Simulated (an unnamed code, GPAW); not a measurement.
# Geometry or basis: what sets the conductance of ethane-1,2-diamine between two Au chains

Wanted: T(E) of ethane-1,2-diamine between two Au chains at a relaxed geometry in two programs, beside the unrelaxed structure.

Main program and level: GPAW 26.7.0 and the unnamed code; unnamed-code plane waves; relaxation of the junction with the lead ends held; PAW set soft_1, in the first sound run; inputs show where later runs differ.

### Step 1. Starting point

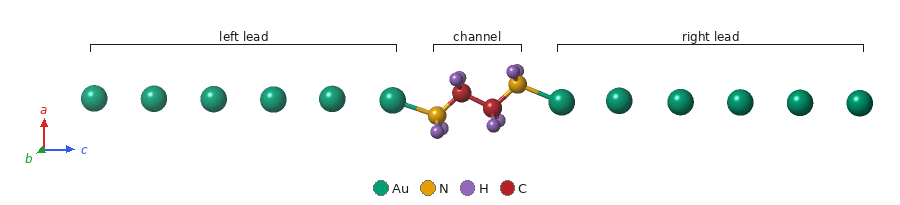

The starting structure, seen from the side, with the c axis across the page (gold teal, nitrogen orange, hydrogen purple, carbon red).

The cell holds 24 atoms: 12 Au, 2 N, 8 H and 2 C. Cell: a = 9.060 Å, b = 9.000 Å, c = 35.929 Å, α = 90.0°, β = 90.0°, γ = 90.0°. Regions: left lead, 6 atoms (6 Au); channel, 12 atoms (2 N, 8 H and 2 C); right lead, 6 atoms (6 Au). Vacuum lies along a and b. The structure is stacked along c, and the current runs across the ab planes.

### Step 2. Relaxation

Transmission follows bond lengths closely, so the atoms between the held lead ends are relaxed first, from a slightly shaken start that lets symmetry break.

Contents of input.yaml:

```yaml
crystal:
  lattice:
    - [9.0599699127, 0.0, 0.0]
    - [0.0, 9.0, 0.0]
    - [0.0, 0.0, 35.9293290051]
  atoms:
    - { symbol: Au, position: [0.5, 0.5, 0.0361821397] }
    - { symbol: Au, position: [0.5, 0.5, 0.108546419] }
    - { symbol: Au, position: [0.5, 0.5, 0.1809106983] }
    - { symbol: Au, position: [0.5, 0.5, 0.2532749776] }
    - { symbol: Au, position: [0.5044726881, 0.5011436353, 0.3246681922] }
    - { symbol: Au, position: [0.4993805085, 0.4988684513, 0.3978134328] }
    - { symbol: "N", position: [0.4277105045, 0.4957366265, 0.451526303] }
    - { symbol: H, position: [0.3549863034, 0.5897718169, 0.4541902525] }
    - { symbol: H, position: [0.3609197529, 0.4072958594, 0.454926751] }
    - { symbol: H, position: [0.6073362066, 0.5947746206, 0.4772979234] }
    - { symbol: H, position: [0.6033744698, 0.4034932552, 0.4761423173] }
    - { symbol: C, position: [0.5370432861, 0.4940991972, 0.481443125] }
    - { symbol: C, position: [0.4654482569, 0.5045237384, 0.5188793266] }
    - { symbol: H, position: [0.3869407508, 0.5933927775, 0.5225348327] }
    - { symbol: H, position: [0.4003759008, 0.4039542572, 0.5238328354] }
    - { symbol: H, position: [0.6383717156, 0.4078276814, 0.5462722573] }
    - { symbol: H, position: [0.6451513149, 0.5885181529, 0.5463076599] }
    - { symbol: "N", position: [0.5796337023, 0.497091423, 0.54925346] }
    - { symbol: Au, position: [0.4955481402, 0.4992142275, 0.6026890146] }
    - { symbol: Au, position: [0.5039488347, 0.4953609332, 0.6722522352] }
    - { symbol: Au, position: [0.5, 0.5, 0.7467250224] }
    - { symbol: Au, position: [0.5, 0.5, 0.8190893017] }
    - { symbol: Au, position: [0.5, 0.5, 0.891453581] }
    - { symbol: Au, position: [0.5, 0.5, 0.9638178603] }
kpoints:
  mp_grid: { grid: [1, 1, 2] }
hamiltonian:
  xc: pbe
  pseudopotentials: { kind: paw, paw: { folder: soft_1 } }
scf:
  occupations: { method: fermi_dirac, width: 0.1 }
relax:
  f_tol: 0.03
  max_steps: 80
  constraints: [{ sites: [0, 1, 2, 3, 20, 21, 22, 23] }]
```

Run with:

```sh
$ dft run input.yaml --threads 4 --pin off --max-ram 8192MiB --backend cpu --events-out ev --progress --plain --runs-dir out
```

Numbers of over 12 decimals in the logs are rounded to 6 here.

The log of the run:

```text
Engine: dft, aarch64-unknown-linux-gnu
Pseudopotentials: kind: paw
Pseudopotential: Au, paw, valence charge 19, recommended cutoff 420 eV (normal), soft_1/Au.paw
Pseudopotential: N, paw, valence charge 5, recommended cutoff 420 eV (normal), soft_1/N.paw
Pseudopotential: H, paw, valence charge 1, recommended cutoff 420 eV (normal), soft_1/H.paw
Pseudopotential: C, paw, valence charge 4, recommended cutoff 420 eV (normal), soft_1/C.paw
Functional definition: PBE
  parameter kappa = 0.804
  parameter beta = 0.066725
  exchange = pbe_x(kappa = kappa, mu = beta*pi^2/3)
  correlation = pbe_c(beta = beta)
Crystal: 24 atoms, lattice volume = 2929.668 Å³
Basis set: ecut = 420 eV, 57221 PW (Γ), exchange–correlation on 128×128×486 points (8 copies of the dense FFT grid, shifted against one another)
Bands: 153, of which v1, the nominal top of the filled ones, is band 127 counted from 1 (126 counted from 0)
Symmetry: 1 space group operations
Space group: P1 (ITA 1), of the structure as read, at distance tolerance 1.4e-4 Å
k-points: 2
Non-local potential: Au, projectors of the file, l = 0: 3, l = 1: 2, l = 2: 2, l = 3: 1
Non-local potential: N, projectors of the file, l = 0: 2, l = 1: 2, l = 2: 1
Non-local potential: H, projectors of the file, l = 0: 2, l = 1: 1
Non-local potential: C, projectors of the file, l = 0: 2, l = 1: 2, l = 2: 1
PAW form: soft (Blöchl's): semilocal exchange-correlation on the pseudo side does not see the compensation charge
PAW one-centre angular grid: Au, 590 points (default); XC on 64 Gauss nodes
PAW one-centre angular grid: N, 110 points (default); XC on 64 Gauss nodes
PAW one-centre angular grid: H, 110 points (default); XC on 64 Gauss nodes
PAW one-centre angular grid: C, 110 points (default); XC on 64 Gauss nodes
Initial density: superposition of atomic densities (neutral atoms: chi_scale 0, normalization atom)
Initial wavefunctions: pseudopotential atomic-orbital guess
Functional: x = pbe(κ = 0.804, μ = 0.219515), c = pbe(β = 0.066725)
SCF iter   1: F=—  HF=-159203.053100 eV  |F-HF|=—  |Δ(HF+E_count)|=         —  Δρ=2.73e-2  dr2=2.28e1  ethr=3.10e-3  ⟨swp⟩=7.5  Hψ=1318  notcnv=0  defer=7
preconditioner: auto → LDOS  [insulator: Δε(μ)=0.515 eV  Ē_g=6.881 eV  σ=0.100 eV  W_gap=0.61  n_scr=304 (ndim 8)  ℏωp=8.5 eV  f_vac=0.773  D(μ)=15.38/eV (n_scr^D=38)  ε∞_Penn≈2.5  β→1.0]
SCF iter   2: F=—  HF=-159200.207508 eV  |F-HF|=—  |Δ(HF+E_count)|=    2.85e0  Δρ=2.22e-2  dr2=1.60e1  ethr=3.10e-3  ⟨swp⟩=5.0  Hψ=739  notcnv=0  defer=30
SCF iter   3: F=—  HF=-159196.086814 eV  |F-HF|=—  |Δ(HF+E_count)|=    4.12e0  Δρ=2.94e-3  dr2=3.51e-1  ethr=3.10e-3  ⟨swp⟩=5.0  Hψ=744  notcnv=0  defer=22
SCF iter   4: F=—  HF=-159196.035633 eV  |F-HF|=—  |Δ(HF+E_count)|=   5.12e-2  Δρ=1.48e-3  dr2=8.56e-2  ethr=1.38e-4  ⟨swp⟩=3.5  Hψ=717  notcnv=0  defer=28
SCF iter   5: F=—  HF=-159196.017089 eV  |F-HF|=—  |Δ(HF+E_count)|=   1.85e-2  Δρ=3.09e-4  dr2=3.87e-3  ethr=3.37e-5  ⟨swp⟩=2.0  Hψ=510  notcnv=0  defer=28
SCF iter   6: F=—  HF=-159196.020338 eV  |F-HF|=—  |Δ(HF+E_count)|=   3.25e-3  Δρ=1.35e-4  dr2=9.84e-4  ethr=1.52e-6  ⟨swp⟩=2.0  Hψ=460  notcnv=0  defer=28
SCF iter   7: F=—  HF=-159196.020586 eV  |F-HF|=—  |Δ(HF+E_count)|=   2.49e-4  Δρ=5.43e-5  dr2=1.75e-4  ethr=3.87e-7  ⟨swp⟩=2.0  Hψ=492  notcnv=0  defer=28
SCF iter   8: F=—  HF=-159196.020617 eV  |F-HF|=—  |Δ(HF+E_count)|=   3.10e-5  Δρ=2.52e-5  dr2=4.55e-5  ethr=6.90e-8  ⟨swp⟩=2.0  Hψ=418  notcnv=0  defer=28
SCF iter   9: F=-159196.020612 eV  HF=-159196.020621 eV  |F-HF|=9.25e-6  |Δ(HF+E_count)|=   4.05e-6  Δρ=1.47e-5  dr2=1.69e-5  ethr=8.86e-9  ⟨swp⟩=4.0  Hψ=964  notcnv=0
SCF 1 converged in 9 iterations: F = -159196.020612 eV  dr2 = 1.69e-5
  greatest PAW one-centre occupation: 1.000 electrons in one spin orbital (limit 2), on the Au atom at site 5 (counted from 0), in its partial waves of l = 0
relax step   1: F+E_penalty+E_count = -159196.02061217 eV  Δ(F+E_penalty+E_count) = +0.000e0 eV  max|allowed force component| = 3.502e0 eV/Å  Δτ_max = 0.0000 Å  (9 SCF iters, dr2 threshold 2.25e-5 eV, accepted)
Initial density: handed on by an earlier stage of this run
Initial wavefunctions: those handed on with the density
iter 1 solved again at ethr=1.27e-4 eV; its pass at ethr=3.10e-3 eV (dr2=3.22e-1 eV) is discarded
SCF iter   1: F=—  HF=-159196.608828 eV  |F-HF|=—  |Δ(HF+E_count)|=         —  Δρ=4.36e-3  dr2=3.86e-1  ethr=1.27e-4  ⟨swp⟩=2.0  Hψ=1056  notcnv=0  defer=28
eigensolver tolerance schedule calibrated: the retry pair's looser diagonalisation under-reported the residual by θ = 0.17 (0.12/decade); ethr = c·dr2/N_el runs at the constant in force after the calibration composes with the one it found (an armed cap, an earlier calibration), c = 7.1e-2
preconditioner: auto → LDOS  [metal: Δε(μ)=0.039 eV  Ē_g=6.516 eV  σ=0.100 eV  W_gap=0.10  n_scr=304 (ndim 8)  ℏωp=8.5 eV  f_vac=0.784  D(μ)=13.28/eV (n_scr^D=38)  β→1.0]
SCF iter   2: F=—  HF=-159196.600930 eV  |F-HF|=—  |Δ(HF+E_count)|=   7.90e-3  Δρ=2.08e-3  dr2=2.09e-1  ethr=1.07e-4  ⟨swp⟩=3.5  Hψ=648  notcnv=0  defer=28
SCF iter   3: F=—  HF=-159196.546345 eV  |F-HF|=—  |Δ(HF+E_count)|=   5.46e-2  Δρ=6.77e-4  dr2=2.85e-2  ethr=5.83e-5  ⟨swp⟩=3.0  Hψ=608  notcnv=0  defer=30
SCF iter   4: F=—  HF=-159196.541213 eV  |F-HF|=—  |Δ(HF+E_count)|=   5.13e-3  Δρ=1.66e-4  dr2=1.49e-3  ethr=7.95e-6  ⟨swp⟩=2.0  Hψ=504  notcnv=0  defer=30
SCF iter   5: F=—  HF=-159196.541148 eV  |F-HF|=—  |Δ(HF+E_count)|=   6.44e-5  Δρ=6.14e-5  dr2=3.57e-4  ethr=4.17e-7  ⟨swp⟩=2.0  Hψ=500  notcnv=0  defer=30
SCF iter   6: F=-159196.541117 eV  HF=-159196.541172 eV  |F-HF|=5.51e-5  |Δ(HF+E_count)|=   2.34e-5  Δρ=3.30e-5  dr2=9.61e-5  ethr=2.79e-8  ⟨swp⟩=3.0  Hψ=1082  notcnv=0
SCF 2 converged in 6 iterations: F = -159196.541117 eV  dr2 = 9.61e-5
  greatest PAW one-centre occupation: 1.000 electrons in one spin orbital (limit 2), on the Au atom at site 18 (counted from 0), in its partial waves of l = 0
relax step   2: F+E_penalty+E_count = -159196.54111660 eV  Δ(F+E_penalty+E_count) = -5.205e-1 eV  max|allowed force component| = 1.590e0 eV/Å  Δτ_max = 0.1920 Å  (6 SCF iters, dr2 threshold 1.00e-4 eV, accepted)
SCF iter   1: F=—  HF=-159196.891546 eV  |F-HF|=—  |Δ(HF+E_count)|=         —  Δρ=3.91e-3  dr2=3.44e-1  ethr=1.39e-3  ⟨swp⟩=5.0  Hψ=660  notcnv=0  defer=30
preconditioner: auto → LDOS  [metal: Δε(μ)=0.224 eV  Ē_g=6.474 eV  σ=0.100 eV  W_gap=0.45  n_scr=304 (ndim 8)  ℏωp=8.5 eV  f_vac=0.783  D(μ)=11.76/eV (n_scr^D=28)  β→1.0]
SCF iter   2: F=—  HF=-159196.892301 eV  |F-HF|=—  |Δ(HF+E_count)|=   7.55e-4  Δρ=1.96e-3  dr2=2.19e-1  ethr=1.35e-4  ⟨swp⟩=2.5  Hψ=603  notcnv=0  defer=32
[...]
relax step   9: F+E_penalty+E_count = -159197.27544327 eV  Δ(F+E_penalty+E_count) = -7.298e-3 eV  max|allowed force component| = 1.972e-1 eV/Å  Δτ_max = 0.1987 Å  (6 SCF iters, dr2 threshold 1.14e-5 eV, accepted)
relax step  10: F+E_penalty+E_count = -159197.29260167 eV  Δ(F+E_penalty+E_count) = -1.716e-2 eV  max|allowed force component| = 5.165e-2 eV/Å  Δτ_max = 0.2000 Å  (6 SCF iters, dr2 threshold 3.89e-5 eV, accepted)
relax step  11: F+E_penalty+E_count = -159197.29838432 eV  Δ(F+E_penalty+E_count) = -5.783e-3 eV  max|allowed force component| = 5.197e-2 eV/Å  Δτ_max = 0.1948 Å  (9 SCF iters, accepted)
relax step  12: F+E_penalty+E_count = -159197.30209882 eV  Δ(F+E_penalty+E_count) = -3.715e-3 eV  max|allowed force component| = 7.990e-2 eV/Å  Δτ_max = 0.1937 Å  (9 SCF iters, accepted)
relax step  13: F+E_penalty+E_count = -159197.30471021 eV  Δ(F+E_penalty+E_count) = -2.611e-3 eV  max|allowed force component| = 7.239e-2 eV/Å  Δτ_max = 0.1300 Å  (6 SCF iters, dr2 threshold 6.38e-6 eV, accepted)
relax step  14: F+E_penalty+E_count = -159197.30789611 eV  Δ(F+E_penalty+E_count) = -3.186e-3 eV  max|allowed force component| = 5.531e-2 eV/Å  Δτ_max = 0.1800 Å  (7 SCF iters, dr2 threshold 4.30e-6 eV, accepted)
relax step  15: F+E_penalty+E_count = -159197.30993167 eV  Δ(F+E_penalty+E_count) = -2.036e-3 eV  max|allowed force component| = 3.225e-2 eV/Å  Δτ_max = 0.1213 Å  (7 SCF iters, dr2 threshold 1.79e-6 eV, accepted)
relax step  16: F+E_penalty+E_count = -159197.31068671 eV  Δ(F+E_penalty+E_count) = -7.550e-4 eV  max|allowed force component| = 5.794e-2 eV/Å  Δτ_max = 0.1616 Å  (9 SCF iters, accepted)
relax step  17: F+E_penalty+E_count = -159197.31201644 eV  Δ(F+E_penalty+E_count) = -1.330e-3 eV  max|allowed force component| = 2.632e-2 eV/Å  Δτ_max = 0.0315 Å  (6 SCF iters, dr2 threshold 1.14e-6 eV, accepted)
relax step  18: F+E_penalty+E_count = -159197.31201687 eV  Δ(F+E_penalty+E_count) = -4.293e-7 eV  max|allowed force component| = 2.632e-2 eV/Å  Δτ_max = 0.0000 Å  (3 SCF iters, accepted)
relax step  19: F+E_penalty+E_count = -159197.31264829 eV  Δ(F+E_penalty+E_count) = -6.314e-4 eV  max|allowed force component| = 1.872e-2 eV/Å  Δτ_max = 0.0510 Å  (7 SCF iters, accepted)
relax step  20: F+E_penalty+E_count = -159197.31318691 eV  Δ(F+E_penalty+E_count) = -5.386e-4 eV  max|allowed force component| = 1.780e-2 eV/Å  Δτ_max = 0.1010 Å  (8 SCF iters, accepted)
SCF iter   1: F=—  HF=-159197.317099 eV  |F-HF|=—  |Δ(HF+E_count)|=         —  Δρ=1.34e-3  dr2=2.62e-2  ethr=9.87e-5  ⟨swp⟩=3.5  Hψ=813  notcnv=0  defer=25
preconditioner: auto → LDOS  [insulator: Δε(μ)=0.263 eV  Ē_g=6.423 eV  σ=0.100 eV  W_gap=0.53  n_scr=304 (ndim 8)  ℏωp=8.5 eV  f_vac=0.782  D(μ)=10.41/eV (n_scr^D=28)  ε∞_Penn≈2.8  β→1.0]
SCF iter   2: F=—  HF=-159197.318484 eV  |F-HF|=—  |Δ(HF+E_count)|=   1.39e-3  Δρ=6.33e-4  dr2=1.98e-2  ethr=1.03e-5  ⟨swp⟩=3.0  Hψ=592  notcnv=0  defer=25
SCF iter   3: F=—  HF=-159197.312509 eV  |F-HF|=—  |Δ(HF+E_count)|=   5.98e-3  Δρ=1.67e-4  dr2=1.61e-3  ethr=7.79e-6  ⟨swp⟩=2.0  Hψ=499  notcnv=0  defer=25
SCF iter   4: F=—  HF=-159197.312121 eV  |F-HF|=—  |Δ(HF+E_count)|=   3.88e-4  Δρ=4.16e-5  dr2=4.96e-5  ethr=6.33e-7  ⟨swp⟩=2.0  Hψ=503  notcnv=0  defer=25
SCF iter   5: F=—  HF=-159197.313403 eV  |F-HF|=—  |Δ(HF+E_count)|=   1.28e-3  Δρ=9.46e-6  dr2=1.92e-6  ethr=1.95e-8  ⟨swp⟩=3.0  Hψ=521  notcnv=0  defer=25
SCF iter   6: F=—  HF=-159197.313403 eV  |F-HF|=—  |Δ(HF+E_count)|=   4.89e-7  Δρ=2.59e-6  dr2=2.49e-7  ethr=7.58e-10  ⟨swp⟩=2.0  Hψ=511  notcnv=0  defer=25
SCF iter   7: F=-159197.313403 eV  HF=-159197.313403 eV  |F-HF|=4.95e-9  |Δ(HF+E_count)|=   1.21e-7  Δρ=9.22e-7  dr2=4.53e-8  ethr=3.94e-11  ⟨swp⟩=5.0  Hψ=978  notcnv=0
SCF 21 converged in 7 iterations: F = -159197.313403 eV  dr2 = 4.53e-8
relax step  21: F+E_penalty+E_count = -159197.31340311 eV  Δ(F+E_penalty+E_count) = -2.162e-4 eV  max|allowed force component| = 2.053e-2 eV/Å  Δτ_max = 0.0622 Å  (7 SCF iters, accepted)
SCF converged after 7 iterations
Free energy (F): -159197.313403 eV
Harris-Foulkes:  -159197.313403 eV  (|F-HF|=4.95e-9)
Internal energy: -159196.946255 eV  (E = F + TS)
E sigma→0 (E₀):  -159197.129829 eV
Entropy (-TS):   -0.367148 eV (-15.298 meV/atom)
Fermi energy:    -3.551318 eV
--- Per-component energies (eV) ---
  E_band       = -7805.245050
  E_kinetic    = 7492.304812
  E_local      = -80753.470005  (includes V_loc(G=0)·N_el)
  E_nonlocal   = 1303.167491
  E_hartree    = 36230.189970
  E_xc         = -2843.378617
  E_vxc        = -3458.925008  (∫ρ·V_xc dr)
  E_paw        = -117256.262912  (= ΣΔE_a)
  E_vpaw       = -4848.718016  (= ΣTr[D̂ρ^β])
  E_aug_tail   = 0.012921  (compensation charges beyond the density's cutoff)
  E_ewald      = -3369.509916
  E_smearing   = -0.367148  (= −TS)
  E_closure    = 0.000000  (closes the sum)
  Σ components = -159197.313403   (vs F -159197.313403, Δ=0.00e0)
--- Forces (eV/Å), atoms counted from 1 ---
  atom   1  Au     0.00034530     0.00242519     0.03804004
  atom   2  Au     0.01910048     0.00283748    -0.10911776
  atom   3  Au     0.07930971    -0.00102932     0.25286410
  atom   4  Au    -0.09419719    -0.00828622     0.12964081
  atom   5  Au    -0.00619748    -0.00038052    -0.00002188
  atom   6  Au     0.00410285     0.00084768    -0.00065121
  atom   7  N     -0.01077435     0.00588592     0.01055845
  atom   8  H      0.01323088    -0.01062353    -0.00134043
  atom   9  H      0.00506873     0.00948737     0.00195106
  atom  10  H     -0.00863434    -0.01154187    -0.00373345
  atom  11  H     -0.00850990     0.01469296     0.00163619
  atom  12  C     -0.00116553    -0.00191763    -0.00738133
  atom  13  C      0.01560895    -0.00259536     0.01585090
  atom  14  H     -0.00056797     0.00403860    -0.00075615
  atom  15  H     -0.00247123    -0.00013383    -0.00215317
  atom  16  H      0.00400990    -0.00770840    -0.00012554
  atom  17  H      0.00127045     0.00816384    -0.00505215
  atom  18  N     -0.02052794    -0.00138344    -0.01110808
  atom  19  Au    -0.00108576    -0.00185975     0.00630417
  atom  20  Au     0.01137072     0.00435406    -0.00275164
  atom  21  Au     0.09294996     0.02929794    -0.13223849
  atom  22  Au    -0.07121860    -0.03205280    -0.25199921
  atom  23  Au    -0.01960485    -0.00476307     0.10984647
  atom  24  Au    -0.00131680     0.00224040    -0.03830879
  max |Σ_I F_I| component: 9.60e-5 eV/Å
--- Relaxed structure (21 steps of the walk, 21 accepted, 0 SCFs on fresh bases) ---
  F+E_penalty+E_count = -159197.31340311 eV   max|allowed force component| = 2.053e-2 eV/Å
  atoms:
    - { symbol: Au, position: [0.5, 0.5, 0.0361821397] }
    - { symbol: Au, position: [0.5, 0.5, 0.108546419] }
    - { symbol: Au, position: [0.5, 0.5, 0.1809106983] }
    - { symbol: Au, position: [0.5, 0.5, 0.253275] }
    - { symbol: Au, position: [0.614137, 0.501326, 0.321113] }
    - { symbol: Au, position: [0.529430, 0.489988, 0.388958] }
    - { symbol: N, position: [0.451230, 0.475809, 0.448385] }
    - { symbol: H, position: [0.369112, 0.553978, 0.449136] }
    - { symbol: H, position: [0.400018, 0.374390, 0.448897] }
    - { symbol: H, position: [0.603753, 0.601116, 0.479142] }
    - { symbol: H, position: [0.636317, 0.407455, 0.478965] }
    - { symbol: C, position: [0.549460, 0.492233, 0.481284] }
    - { symbol: C, position: [0.468349, 0.477867, 0.518996] }
    - { symbol: H, position: [0.380570, 0.561658, 0.521142] }
    - { symbol: H, position: [0.415171, 0.368519, 0.521247] }
    - { symbol: H, position: [0.648671, 0.418629, 0.551472] }
    - { symbol: H, position: [0.615641, 0.597774, 0.551587] }
    - { symbol: N, position: [0.565685, 0.495775, 0.552017] }
    - { symbol: Au, position: [0.484307, 0.479543, 0.611105] }
    - { symbol: Au, position: [0.397153, 0.456720, 0.678584] }
    - { symbol: Au, position: [0.5, 0.5, 0.746725] }
    - { symbol: Au, position: [0.5, 0.5, 0.819089] }
    - { symbol: Au, position: [0.5, 0.5, 0.891454] }
    - { symbol: Au, position: [0.5, 0.5, 0.9638178603] }
```

Wall time 4.8 min (4 threads of Arm Neoverse V1, shared host); peak memory 4.1 GiB; 19 min of CPU time.

The steps of the relaxation:

| step | energy less that of the first step (eV) | largest force component (eV/Å) |
| --- | --- | --- |
| 1 | 0.0000 | 3.5021 |
| 2 | -0.5205 | 1.5900 |
| 3 | -0.8083 | 0.5410 |
| 4 | -0.9794 | 0.3928 |
| 5 | -1.0996 | 0.3731 |
| 6 | -1.1840 | 0.1372 |
| 7 | -1.2295 | 0.0830 |
| 8 | -1.2475 | 0.1765 |
| 9 | -1.2548 | 0.1972 |
| 10 | -1.2720 | 0.0517 |
| 11 | -1.2778 | 0.0520 |
| 12 | -1.2815 | 0.0799 |
| 13 | -1.2841 | 0.0724 |
| 14 | -1.2873 | 0.0553 |
| 15 | -1.2893 | 0.0323 |
| 16 | -1.2901 | 0.0579 |
| 17 | -1.2914 | 0.0263 |
| 18 | -1.2914 | 0.0263 |
| 19 | -1.2920 | 0.0187 |
| 20 | -1.2926 | 0.0178 |
| 21 | -1.2928 | 0.0205 |

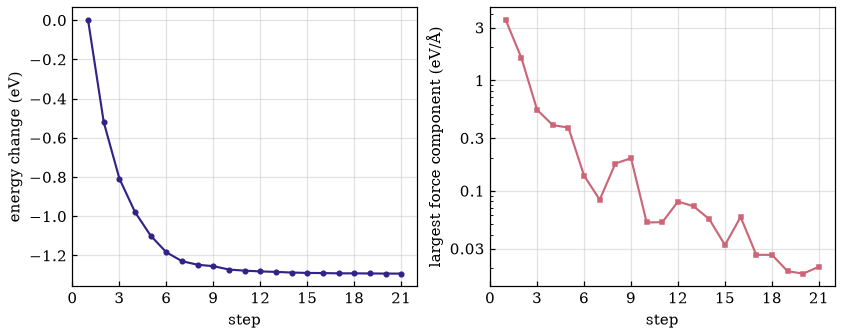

Energy and largest force along the relaxation.

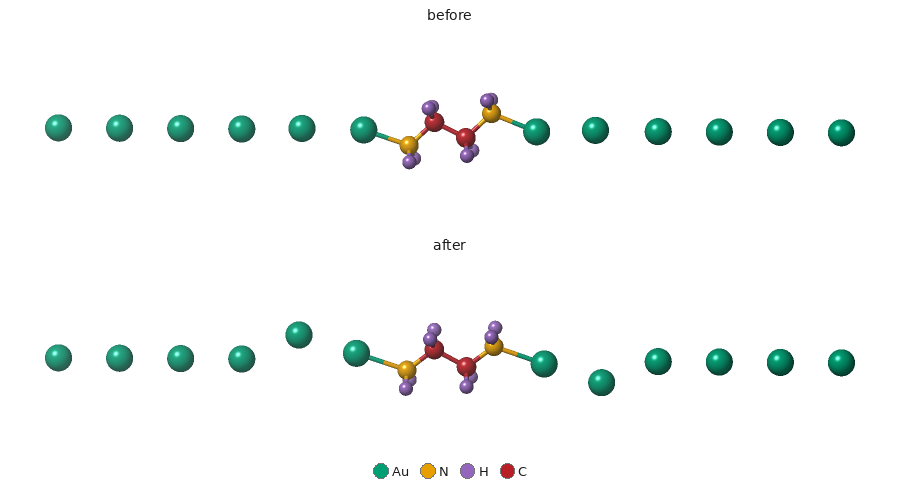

The structure before and after the relaxation, drawn at the same scale.

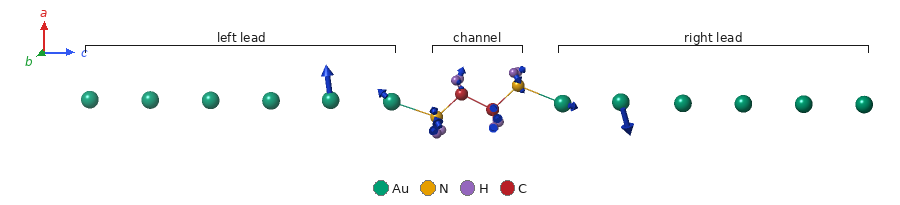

Displacements in the relaxation, exaggerated; the longest in the cell stands for 1.05 Å.

The atoms that moved most (Å):

| atom | dx | dy | dz | length |
| --- | --- | --- | --- | --- |
| Au20 | -0.968 | -0.348 | 0.227 | 1.053 |
| Au5 | 0.994 | 0.002 | -0.128 | 1.002 |
| H9 | 0.354 | -0.296 | -0.217 | 0.510 |
| Au6 | 0.272 | -0.080 | -0.318 | 0.426 |
| H8 | 0.128 | -0.322 | -0.182 | 0.391 |
| Au19 | -0.102 | -0.177 | 0.302 | 0.365 |
| H15 | 0.134 | -0.319 | -0.093 | 0.358 |
| H17 | -0.267 | 0.083 | 0.190 | 0.338 |

This step gave:

* free energy: -159197.3134 eV
* smearing term TS: 0.3671 eV
* symmetry operations: 1

The relaxation lowered the energy of the cell by 1.29 eV.

[end of part 1 of 4]

[Logs are printed without paths, hosts, clocks, repeated set-up lines and the standing remarks that a program may print on its own settings, such as how far it seeks lower states.]

[Hosts, paths, dates, database ids (printed as entryN), source tags and the programs' standing remarks are cut or masked in the printed files.]
